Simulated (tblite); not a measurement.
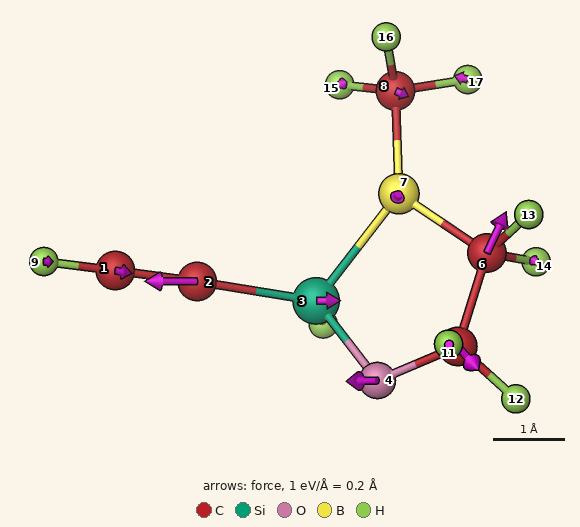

Starting geometry of C5H9BOSi with the computed forces as purple arrows. The picture is a ball-and-stick view, seen at a tilt.

Level of theory: GFN2-xTB geometry optimisation, gas phase (tblite 0.8.0). 

What follows when this structure is relaxed?

Answer. It isn't relaxed: the largest force vector, on a C atom, is 3.95 eV/Å. The final displacements have little in common with the starting forces (cosine between the two patterns 0.14). An H atom moves most after the best rigid fit: 0.76 Å. By element the largest moves are H 0.76 Å, O 0.36 Å, B 0.35 Å, C 0.32 Å, Si 0.24 Å. Near-neighbour distances that change, for instance: C–C 1.456 → 1.541 Å, C–Si 1.790 → 1.868 Å, C–O 1.340 → 1.400 Å, C–H 1.132 → 1.098 Å. Bond angles that change, for instance: B–Si–H 111.0° → 128.3°, B–C–H 105.0° → 114.5°, O–Si–H 110.1° → 101.9°. Among other motions, torsion angles change about O–Si by about 30°. The energy falls by 16.6 kcal/mol in 113 geometry steps. Cost: 0.69 s on 1 thread of Arm Neoverse V2, on a shared host.
